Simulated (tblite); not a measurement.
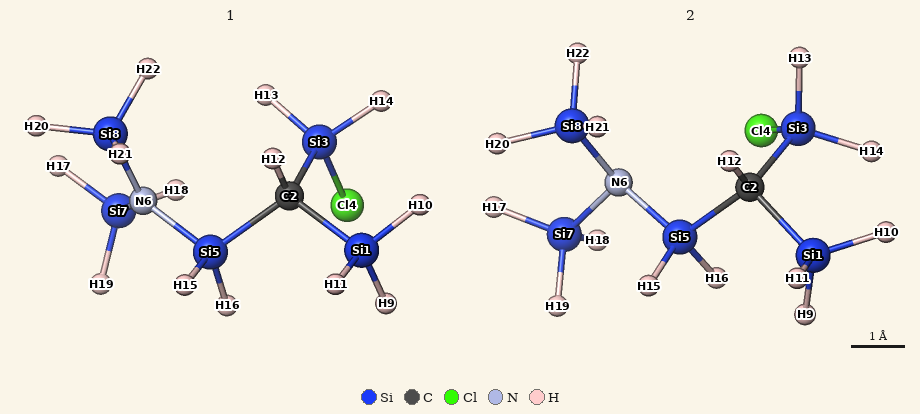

Two geometries of CH14ClNSi5, drawn at one scale. One is the start of a relaxation, the other its converged end. A ball-and-stick model, seen at a tilt.

Level of theory: tblite 0.8.0, GFN2-xTB geometry optimisation, gas phase. 

Question: Which one is relaxed?

Answer: Structure 1 is the relaxed one. The energy falls by 0.830 eV in 269 geometry steps. The largest move after the best rigid fit is that of H13, 2.24 Å. Largest moves by element: H 2.24 Å, Cl 1.69 Å, Si 0.69 Å, N 0.66 Å, C 0.26 Å. Among the contacts that change: Si3–Cl4 2.074 → 2.014 Å, C2–Si3 1.862 → 1.894 Å, Si1–C2 1.871 → 1.903 Å, N6–Si7 1.773 → 1.743 Å. Bond angles that change, for instance: Si5–N6–Si7 108.6° → 119.1°, Si7–N6–Si8 113.6° → 121.7°, Si3–C2–H12 113.7° → 105.8°. Groups turn about C2–Si3 by about 55°, Si1–C2 by about 35°. The run took 16 s on 1 thread of AMD EPYC, with other jobs on the host.
